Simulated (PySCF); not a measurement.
# NMR shielding calculation, with input and output: H$_{2}$O

The run: NMR shielding calculation of H$_{2}$O, SMILES O. Method and program: PBE0/pcSseg-1 GIAO NMR shielding, X2C with spin-orbit coupling, screened-nuclear two-electron part, Gaussian nuclei, gas phase (PySCF 2.14.0).

The geometry comes from this level: GFN2-xTB. Figures and captions count atoms from 1; the log counts them from 0 in places.

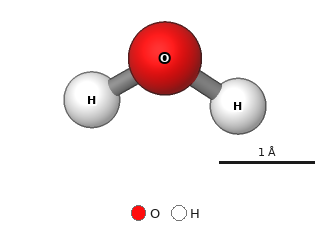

Figure 1. The structure (ball-and-stick view, seen at a tilt). Bond lengths as drawn: H–O 0.96 Å.

The input:
```
{"job": {"xc": "PBE0", "basis": {"default": "pcSseg-1"}, "rel": "so", "kind": "hnmr"}, "charge": 0, "multiplicity": 1}
O      0.004291     0.378521    -0.002555
H     -0.768585    -0.189524    -0.011120
H      0.775774    -0.191535     0.001121
```

The first line tells a small driver script what to run in PySCF; the rest is the geometry in Å.

Machine: 1 CPU thread, shared host.

Command:
```bash
OMP_NUM_THREADS=1 python <driver script> task.json out
```

What the program printed:
```
spin-free SCF
coarse grid: 2328 points
cycle   1  E = -76.2970468751  dE = -1.223e-03  |g| = 6.540e-01  |ddm| = 1.204e+00
cycle   2  E = -76.2454680763  dE =  5.158e-02  |g| = 8.591e-01  |ddm| = 7.485e-01
cycle   3  E = -76.3717668420  dE = -1.263e-01  |g| = 2.352e-02  |ddm| = 4.360e-01
cycle   4  E = -76.3718574784  dE = -9.064e-05  |g| = 2.873e-03  |ddm| = 1.044e-02
cycle   5  E = -76.3718586544  dE = -1.176e-06  |g| = 3.253e-04  |ddm| = 1.270e-03
final grid: 21952 points
cycle   6  E = -76.3866643781  dE = -7.140e-06  |g| = 2.987e-03  |ddm| = 6.100e-03
cycle   7  E = -76.3866634240  dE =  9.541e-07  |g| = 3.797e-03  |ddm| = 3.100e-03
cycle   8  E = -76.3866657312  dE = -2.307e-06  |g| = 9.230e-05  |ddm| = 1.771e-03
cycle   9  E = -76.3866657328  dE = -1.551e-09  |g| = 5.280e-06  |ddm| = 5.407e-05
converged SCF energy = -76.3866657328
two-component SCF
cycle   1  E = -76.3866649896  dE = -7.639e+01  |FDS-SDF| = 4.129e-03
cycle   2  E = -76.3866677294  dE = -2.740e-06  |FDS-SDF| = 4.793e-04
cycle   3  E = -76.3866678471  dE = -1.178e-07  |FDS-SDF| = 7.475e-05
cycle   4  E = -76.3866678521  dE = -4.957e-09  |FDS-SDF| = 1.584e-05
converged, E = -76.3866678521

Field gradients (au) and densities at the nuclei (bohr^-3)
atom        Vxx        Vyy        Vzz        centre      nuclear mean
  0 O      0.1365     1.8228    -1.9593        282.097        282.097
  1 H     -0.2101    -0.2789     0.4891          0.364          0.364
  2 H     -0.2101    -0.2788     0.4889          0.364          0.364

Core orbital energies (eV)
atom   shell        mean    spread

Shielding tensors (ppm)
atom      isotropic    diamagn.    paramagn.     s11        s22        s33       span
  0 O       336.53      384.06      -47.54     312.25     340.53     356.80      44.56
  1 H        30.92       30.77        0.15      23.72      25.20      43.83      20.11
  2 H        30.92       30.77        0.15      23.72      25.20      43.83      20.11
```

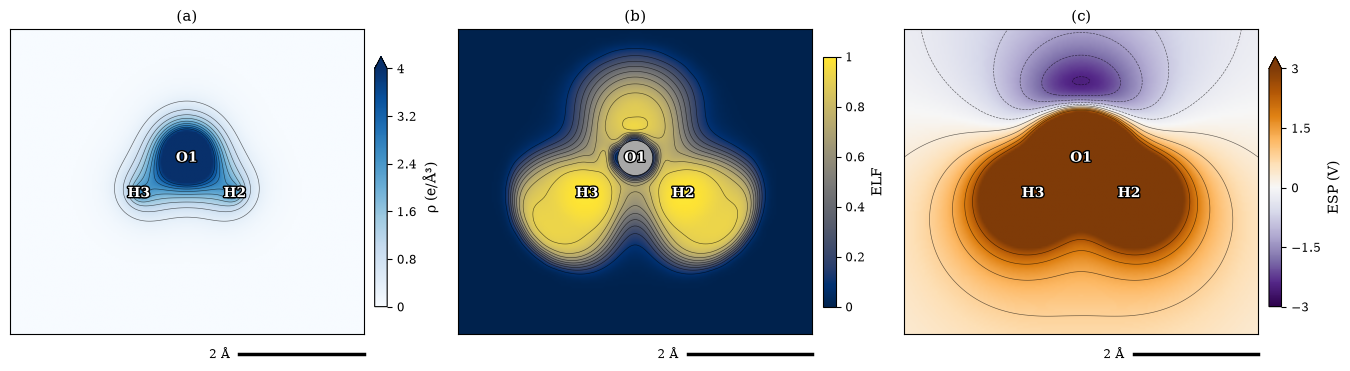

Figure 2. (a) total electron density; (b) ELF; (c) electrostatic potential on the molecular plane. Grey discs, where drawn, cover atomic cores. The plane passes through O and H nuclei. O–H (0.96 Å): ρ at the midpoint is about 3.7 e/Å³, with its minimum of 2.5 e/Å³ about 0.8 Å from O; the ELF climbs to about 1 towards the hydrogen, as it does in any bond to H (a covalent bond by its length).

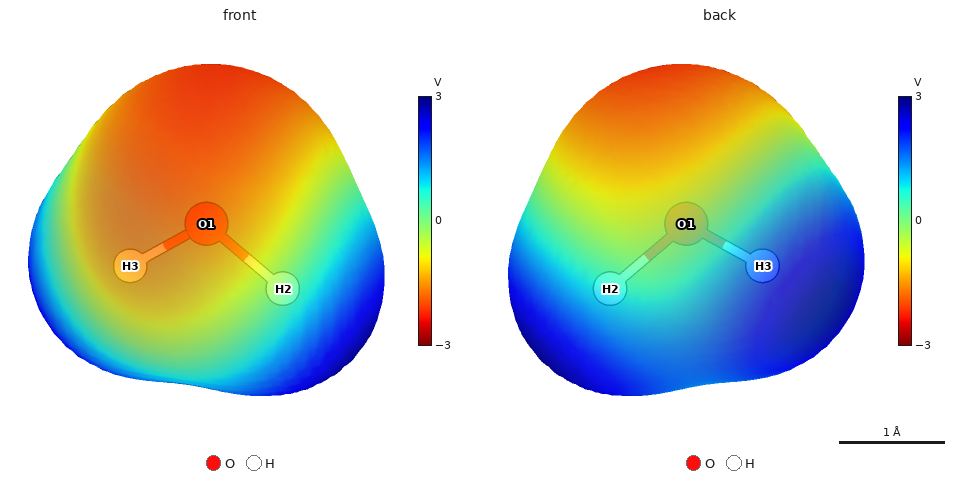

Figure 3. The electrostatic potential painted on the density surface at 0.004 e/bohr³, seen at a tilt and from behind; the colour scale runs from red (negative) to blue (positive).

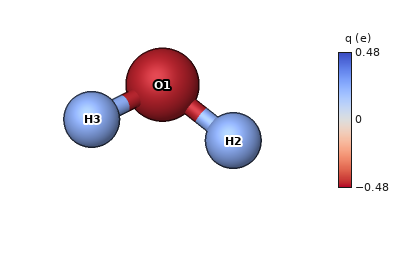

Figure 4. Mulliken charges, as the colour of each atom (ball-and-stick view, seen at a tilt; atoms are numbered from 1 in the order of the input). By element: O −0.45 and H +0.23 e.

Summary:

- outcome: converged
- total energy: −76.386668 hartree
- HOMO: −8.61 eV
- LUMO: 1.38 eV
- dipole moment: 2.03 D
- isotropic shielding, O: 336.5 ppm
- isotropic shielding, H: 30.9 ppm
- wall time: 0.99 s
- peak memory: 0.25 GiB

Hardware: one thread of Arm Neoverse V2. The machine was shared with other jobs.
